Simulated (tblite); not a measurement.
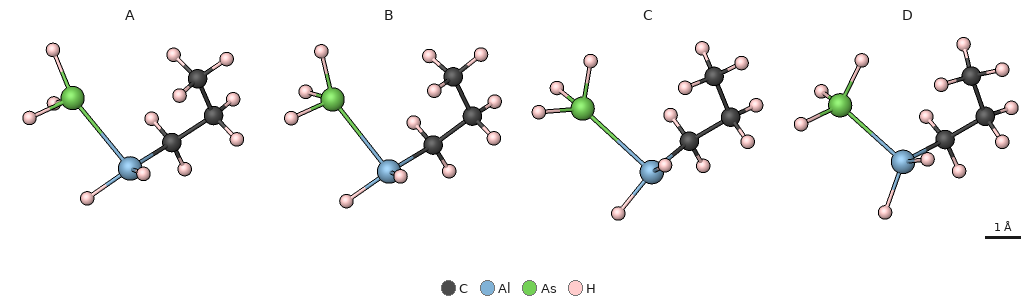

4 geometries from one relaxation of C3H12AlAs, in shuffled order. Style: ball-and-stick. Shown at a tilt.

All numbers below come from GFN2-xTB geometry optimisation, gas phase in tblite. 

Q: Order the frames from highest to lowest energy.

A: D, C, B, A. They are steps 0, 23, 61, 149, at +1.550 eV, +0.089 eV, +0.020 eV relative to the last. The largest move after the best rigid fit is that of an H atom, 1.03 Å. By element the largest moves are H 1.03 Å, As 0.39 Å, Al 0.24 Å, C 0.16 Å. Some distances before and after: Al–As 2.452 → 2.642 Å, As–H 1.585 → 1.488 Å, As–H 1.564 → 1.483 Å, Al–H 1.636 → 1.563 Å. Bond angles that change, for instance: Al–As–H 106.5° → 162.8°, As–Al–H 112.7° → 87.3°, H–As–H 112.4° → 90.4°. Over 149 geometry steps the energy falls by 1.550 eV. Cost: 0.79 s on 1 thread of Arm Neoverse V2 (shared host).
